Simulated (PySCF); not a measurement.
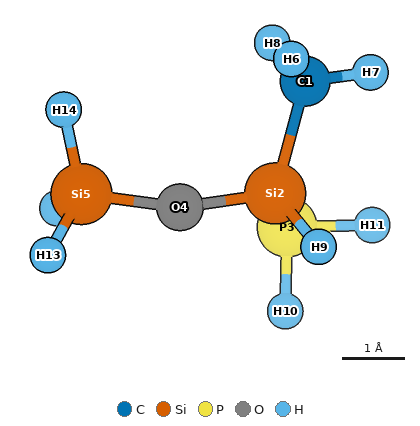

Figure 1. The structure as given in the input (ball-and-stick view, seen at a tilt; atoms are numbered from 1 in the order of the input).

## Run report: CH$_{9}$OPSi$_{2}$, NMR shielding calculation

The run: NMR shielding calculation of CH$_{9}$OPSi$_{2}$. Method and program: GIAO LC-wPBE/6-31++G** NMR shielding, non-relativistic, gas phase (PySCF 2.14.0).

The geometry comes from this level: GFN2-xTB. It belongs to a series of runs on one base structure; here: LC-wPBE/6-31++G**; aux def2-universal-jkfit. Figures and captions count atoms from 1; the log counts them from 0 in places.

**Input file**
```
{"job": {"kind": "nmr", "xc": "LC-wPBE", "basis": "6-31++G**", "pop": true, "scf": {"aux": "def2-universal-jkfit"}}, "charge": 0, "multiplicity": 1}
C     -1.535171    -0.882139     0.761518
Si    -0.276460     0.508847     0.460503
P     -1.060612     1.808348    -1.196762
O      1.147584    -0.102624    -0.022624
Si     2.129115    -0.910541    -1.031603
H     -1.135086    -1.629278     1.439841
H     -2.452992    -0.495700     1.193977
H     -1.794779    -1.382333    -0.168352
H      0.096179     1.201073     1.698601
H     -0.207390     2.868865    -0.943208
H     -2.076192     2.363226    -0.437274
H      1.933127    -0.394124    -2.384768
H      3.459323    -0.627943    -0.501673
H      1.772677    -2.326149    -0.945102
```

The first line tells a small driver script what to run in PySCF; the rest is the geometry in Å.

Run as:
```bash
OMP_NUM_THREADS=1 python <driver script> task.json out
```

**Log**
```
final grid: 106544 points
cycle   1  E = -1038.6510137168  dE =  2.874e-01  |g| = 7.157e-01  |ddm| = 3.707e+00
cycle   2  E = -1038.6428137253  dE =  8.200e-03  |g| = 8.053e-01  |ddm| = 2.497e+00
cycle   3  E = -1038.7603350904  dE = -1.175e-01  |g| = 5.568e-02  |ddm| = 1.345e+00
cycle   4  E = -1038.7613249344  dE = -9.898e-04  |g| = 2.052e-02  |ddm| = 1.722e-01
cycle   5  E = -1038.7614672166  dE = -1.423e-04  |g| = 4.587e-03  |ddm| = 4.989e-02
cycle   6  E = -1038.7614759503  dE = -8.734e-06  |g| = 1.144e-03  |ddm| = 1.599e-02
cycle   7  E = -1038.7614769196  dE = -9.694e-07  |g| = 3.000e-04  |ddm| = 9.436e-03
cycle   8  E = -1038.7614770046  dE = -8.498e-08  |g| = 9.323e-05  |ddm| = 2.803e-03
cycle   9  E = -1038.7614770106  dE = -6.024e-09  |g| = 1.808e-05  |ddm| = 1.259e-03
cycle  10  E = -1038.7614770109  dE = -2.967e-10  |g| = 5.122e-06  |ddm| = 2.570e-04
converged SCF energy = -1038.7614770109

GIAO shielding tensors (ppm)
atom      isotropic    diamagn.    paramagn.     s11        s22        s33       span
  0 C      198.853     257.954     -59.102    188.699    199.645    208.214     19.516
  1 Si     395.470     878.008    -482.538    347.980    398.860    439.570     91.590
  2 P      641.050     965.557    -324.507    581.492    645.374    696.284    114.792
  3 O      318.209     392.050     -73.840    260.762    342.620    351.246     90.484
  4 Si     428.378     882.344    -453.966    392.445    400.640    492.048     99.603
  5 H       31.298      32.126      -0.828     27.009     28.410     38.475     11.466
  6 H       31.957      31.821       0.136     27.460     29.292     39.118     11.658
  7 H       31.292      32.807      -1.515     27.460     29.639     36.777      9.317
  8 H       26.137      31.102      -4.965     23.061     24.435     30.915      7.854
  9 H       30.517      30.862      -0.346     25.355     27.454     38.740     13.385
 10 H       31.064      30.702       0.362     25.678     27.969     39.546     13.868
 11 H       26.797      29.734      -2.937     22.834     26.147     31.410      8.576
 12 H       26.914      29.989      -3.075     23.362     25.074     32.305      8.943
 13 H       26.819      29.791      -2.972     23.108     25.556     31.795      8.687
```

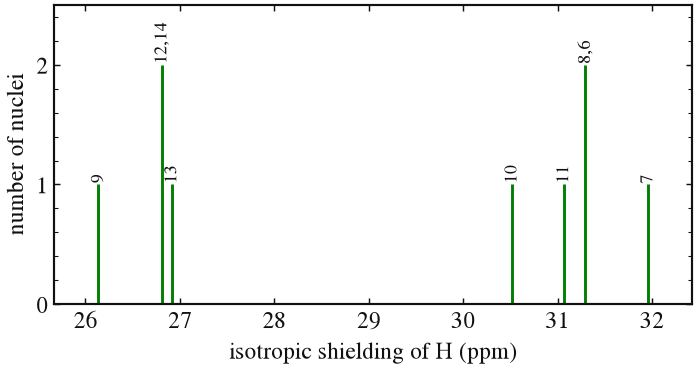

Figure 2. Isotropic shieldings of the hydrogen nuclei in this fixed geometry, labelled by atom number; shielding grows to the right, so chemical shift grows to the left. The least shielded is H9 (26.1 ppm), the most shielded H7 (32.0 ppm).

**Summary**

| quantity | value |
| --- | --- |
| outcome | converged |
| total energy | −1038.761477 hartree |
| HOMO | −9.89 eV |
| LUMO | 1.05 eV |
| dipole moment | 0.81 D |
| isotropic shielding, C | 198.9 ppm |
| isotropic shielding, Si | 395.5 to 428.4 ppm |
| isotropic shielding, P | 641.0 ppm |
| isotropic shielding, O | 318.2 ppm |
| isotropic shielding, H | 26.1 to 32.0 ppm |
| hardware | 1 CPU thread, shared host |
| wall time | 26 s |
| peak memory | 0.77 GiB |

Settings chosen away from the usual ones: LC-wPBE/6-31++G**; aux def2-universal-jkfit.

Hardware: one thread of Arm Neoverse V2. The machine was shared with other jobs.
